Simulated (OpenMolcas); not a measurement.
**Run report: HBr, excited-state calculation (part 1 of 2)**

The run: excited-state calculation of HBr, SMILES Br. Method and program: RASSCF/ANO-RCC-VDZ, DKH2 (OpenMolcas 26.06).

The geometry comes from this level: PBE0-D4/def2-TZVP.

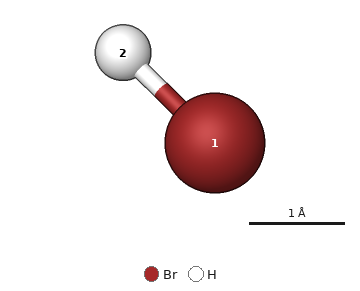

Fig. 1: The structure (ball-and-stick view, seen at an oblique angle; atoms are numbered from 1 in the order of the input).

Summary:

```csv
quantity,value
outcome,converged
total energy,−2604.872213 hartree
CASSCF energy,−2604.872213 hartree
basis functions,24
dipole moment,1.42 debye
hardware,"1 thread of Intel Xeon @ 2.50GHz (Skylake/Cascade Lake), 160 GiB of memory available, shared host"
wall time,8.1 s
peak memory,0.24 GiB
```

The input:
```
&GATEWAY
 COORD
 2
 bohr
 Br    -1.13992059     0.41188471    -0.57646095
 H      1.13992059    -0.41188471     0.57646095
 BASIS
 ANO-RCC-VDZ
 GROUP
 NoSym
 RICD

&SEWARD

&RASSCF
 FILEORB
 $CurrDir/step2.RasOrb
 SPIN
 1
 NACTEL
 8 3 0
 INACTIVE
 14
 RAS1
 3
 RAS2
 2
 CIROOT
 5 5 1
 ORBLISTING
 Nothing
```

Command:
```bash
export MOLCAS_MEM=1860
pymolcas step5.inp > step5.log
```

What the program printed:
```
--- Start Module: gateway ---

                                              &GATEWAY

                       available to each process: 1.9 GB of memory, 1 thread

++    Symmetry information:
      ---------------------

                    Character Table for C1

                             E
                    a        1  x, y, xy, Rz, z, xz, Ry, yz, Rx, I
--

++    Basis set information:
      ----------------------

      Basis set label: BR.ANO-RCC...5S4P1D.

      Electronic valence basis set:
      ------------------
      Associated Effective Charge  35.000000 au
      Associated Actual Charge     35.000000 au
      Nuclear Model: Point charge

      Shell  nPrim  nBasis  Cartesian Spherical Contaminant
         s      20       5        X
         p      17       4        X
         d      11       1                 X

      Basis set label: H.ANO-RCC...2S.

      Electronic valence basis set:
      ------------------
      Associated Effective Charge   1.000000 au
      Associated Actual Charge      1.000000 au
      Nuclear Model: Point charge

      Shell  nPrim  nBasis  Cartesian Spherical Contaminant
         s       8       2        X
--

++    Molecular structure info:
      -------------------------

                    ************************************************
                    **** Cartesian Coordinates / bohr, angstrom ****
                    ************************************************

     Center  Label                x              y              z                     x              y              z
        1      BR1             -1.139921       0.411885      -0.576461             -0.603220       0.217960      -0.305050
        2      H2               1.139921      -0.411885       0.576461              0.603220      -0.217960       0.305050
--

            Nuclear Potential Energy             13.03875004 au

--- Stop Module: gateway /rc=_RC_ALL_IS_WELL_ ---
--- Module gateway spent 3 seconds ---

--- Start Module: seward ---

                                              &SEWARD

                       available to each process: 1.9 GB of memory, 1 thread

               SEWARD will generate:
                  Multipole Moment integrals up to order  2
                  Kinetic Energy integrals
                  Nuclear Attraction integrals (point charge)
                  One-Electron Hamiltonian integrals
                  Velocity integrals
                  Relativistic Douglas-Kroll-Hess integrals:
                    - Parametrization         : EXP
                    - DKH order of Hamiltonian: 2
                    - DKH order of Properties : 0
                         - multipole moment operators
                         - electric potential operators
                         - contact operators
                  Orbital angular momentum around ( -1.1112   0.4015  -0.5619 )
                  Velocity quadrupole around ( -1.1112   0.4015  -0.5619 )
                  Atomic mean-field integrals
                  RI decomposed two-electron repulsion integrals stored Cholesky style
                   - acCD auxiliary basis
                   - CD Threshold:   1.00E-04

                   Integrals are discarded if absolute value <: 1.00E-14
                   Integral cutoff threshold is set to       <: 1.00E-16

            Nuclear Potential Energy             13.03875004 au

      Basis set specifications :
      Symmetry species         a
      Basis functions           24

--- Stop Module: seward /rc=_RC_ALL_IS_WELL_ ---
--- Module seward spent 1 second ---

--- Start Module: rasscf ---

                                              &RASSCF

                       available to each process: 1.9 GB of memory, 1 thread

      Header of the ONEINT file:
      --------------------------

      OrdInt status: non-squared

      Cartesian coordinates in angstrom:
      -----------------------------------------------------
      No.  Label        X            Y            Z
      -----------------------------------------------------
       1   BR1       -0.60322000   0.21796000  -0.30505000
       2   H2         0.60322000  -0.21796000   0.30505000
      -----------------------------------------------------
      Nuclear repulsion energy =   13.03875004

++    Wave function specifications:
      -----------------------------

      Number of closed shell electrons          28
      Number of electrons in active shells       8
      Max number of holes in RAS1 space          3
      Max nr of electrons in RAS3 space          0
      Number of inactive orbitals               14
      Number of active orbitals                  5
      Number of secondary orbitals               5
      Spin quantum number                      0.0
      State symmetry                             1
--

++    Orbital specifications:
      -----------------------

      Symmetry species                           1
                                                 a
      Frozen orbitals                            0
      Inactive orbitals                         14
      Active orbitals                            5
      RAS1 orbitals                              3
      RAS2 orbitals                              2
      RAS3 orbitals                              0
      Secondary orbitals                         5
      Deleted orbitals                           0
      Number of basis functions                 24
--

++    CI expansion specifications:
      ----------------------------

      Number of CSFs                            15
      Number of spin combinations               15
      Number of determinants                    25
      Number of root(s) required                 5
      Root chosen for geometry opt.              5
      CI roots used                              1     2     3     4     5
      weights                                0.200 0.200 0.200 0.200 0.200
      highest root included in the CI            5
      max. size of the explicit Hamiltonian     15
--

++    Optimization specifications:
      ----------------------------

      RASSCF algorithm: LK RI/DF
      Maximum number of macro iterations       200
      Maximum number of SX iterations          100
      Threshold for RASSCF energy            1.000E-08
      Threshold for max MO rotation          1.000E-01
      Threshold for max BLB element          1.000E-04
      Level shift parameter                  5.000E-01
      Make Quasi-Newton update
--

      The MO-coefficients are taken from the file:
      step2.RasOrb
      Title: RASSCF average (pseudo-natural) orbitals

      Total molecular charge    0.00

      ************************************************************************************************************************
      *                                            Wave function control section                                             *
      ************************************************************************************************************************

                                         RASSCF iterations: Energy and convergence statistics
                                         ----------------------------------------------------

          iter iter root      energy       change     param      element    value   shift minimum  type update hh:mm:ss
 Nr of preliminary CI iterations:   1
      Total energies have been shifted. Add                -2000.00 au
        1   1    3    0  -604.56974327    0.00E+00   5.31E-05   19  24 1  7.29E-05   0.50   0.00    SX    NO    0:00:00
        2   1    3    0  -604.56974328   -9.06E-09   3.02E-05   19  24 1  4.13E-05   0.50   0.00    SX    NO    0:00:00
        3   1    3    0  -604.56974329   -2.33E-09   1.74E-05   19  24 1  2.39E-05   0.50   0.00    SX    NO    0:00:00
        4   1    3    0  -604.56974329   -1.12E-09   1.01E-05   19  24 1  1.39E-05   0.50   0.00    SX    NO    0:00:00
      Convergence after  4 iterations
        5   1    3    0  -604.56974329   -4.48E-10   1.01E-05   19  24 1  8.03E-06   0.50   0.00    SX    NO    0:00:00

      ************************************************************************************************************************
                                                      Wave function printout:
                       occupation of active orbitals, and spin coupling of open shells (u,d: Spin up or down)
      ************************************************************************************************************************

      Note: transformation to natural orbitals
      has been made, which may change the order of the CSFs.

      printout of CI-coefficients larger than  0.05 for root  1
      energy=   -2604.872213
      conf/sym  11111     Coeff  Weight
             1  22220   0.98172 0.96377
             7  2u22d   0.17882 0.03198
            13  20222  -0.05116 0.00262

      printout of CI-coefficients larger than  0.05 for root  2
      energy=   -2604.643543
      conf/sym  11111     Coeff  Weight
             2  222ud  -0.69423 0.48196
             3  22u2d  -0.71709 0.51422

      printout of CI-coefficients larger than  0.05 for root  3
      energy=   -2604.643543
      conf/sym  11111     Coeff  Weight
             2  222ud   0.71709 0.51422
             3  22u2d  -0.69423 0.48196

      printout of CI-coefficients larger than  0.05 for root  4
      energy=   -2604.429549
      conf/sym  11111     Coeff  Weight
             1  22220  -0.17443 0.03043
             7  2u22d   0.98083 0.96203
            13  20222   0.05870 0.00345
            14  ud222  -0.06019 0.00362

      printout of CI-coefficients larger than  0.05 for root  5
      energy=   -2604.259868
      conf/sym  11111     Coeff  Weight
             4  22202   0.70704 0.49991
             6  22022  -0.70704 0.49991

      Natural orbitals and occupation numbers for root  1
      sym 1:   1.999681   1.990208   1.999699   1.999699   0.010712

      Natural orbitals and occupation numbers for root  2
      sym 1:   2.000000   2.000000   1.000000   2.000000   1.000000

      Natural orbitals and occupation numbers for root  3
      sym 1:   2.000000   2.000000   2.000000   1.000000   1.000000

      Natural orbitals and occupation numbers for root  4
      sym 1:   2.000000   1.164297   1.999768   1.999768   0.836167

      Natural orbitals and occupation numbers for root  5
      sym 1:   2.000000   2.000000   1.000000   1.000000   2.000000

      ************************************************************************************************************************
      *                                                    Final results                                                     *
      ************************************************************************************************************************

++    Final optimization conditions:
      ------------------------------

      Average CI energy                           -2604.56974329
      RASSCF energy for state  5                  -2604.25986811
      Super-CI energy                                -0.00000000
      RASSCF energy change                           -0.00000000
      Max change in MO coefficients               1.778E-05
      Max non-diagonal density matrix element     1.012E-05
      Maximum BLB matrix element                  8.026E-06
      (orbital pair  19,  24 in symmetry   1)
      Norm of electronic gradient            1.995E-01
--

      Final state energy(ies):
      ------------------------

::    RASSCF root number  1 Total energy:  -2604.87221301
::    RASSCF root number  2 Total energy:  -2604.64354297
::    RASSCF root number  3 Total energy:  -2604.64354297
::    RASSCF root number  4 Total energy:  -2604.42954937
::    RASSCF root number  5 Total energy:  -2604.25986811
      Von Neumann Entropy (Root   1) =  0.04812

      Mulliken population analysis for root number:  1
      -----------------------------------------------

++    Molecular charges:
      ------------------

      Mulliken charges per centre
      ---------------------------

                BR1     H2
      Total   35.0762  0.9238

      N-E     -0.0762  0.0762

      Total electronic charge=   36.000000

      Total            charge=   -0.000000
--

      Expectation values of various properties for root number:  1
      -----------------------------------------------------------

++    Molecular properties:
      ---------------------

      Charge (e):
                      =   -0.0000
      Dipole Moment (debye):
      Origin of the operator (angstrom)=   -0.5880    0.2125   -0.2974
                   X=  1.2040E+00               Y= -4.3502E-01               Z=  6.0885E-01           Total=  1.4176E+00
      Quadrupole Moment (debye*angstrom):
      Origin of the operator (angstrom)=   -0.5880    0.2125   -0.2974
                  XX= -1.6693E+01              XY= -9.5614E-01              XZ=  1.3382E+00              YY= -1.8994E+01
                  YZ= -4.8352E-01              ZZ= -1.8663E+01
      In traceless form (debye*angstrom)
                  XX=  2.1351E+00              XY= -1.4342E+00              XZ=  2.0073E+00              YY= -1.3160E+00
                  YZ= -7.2528E-01              ZZ= -8.1911E-01
--

      LoProp population analysis for root number:  1
      -----------------------------------------------

++    LoProp analysis:
      ----------------
```
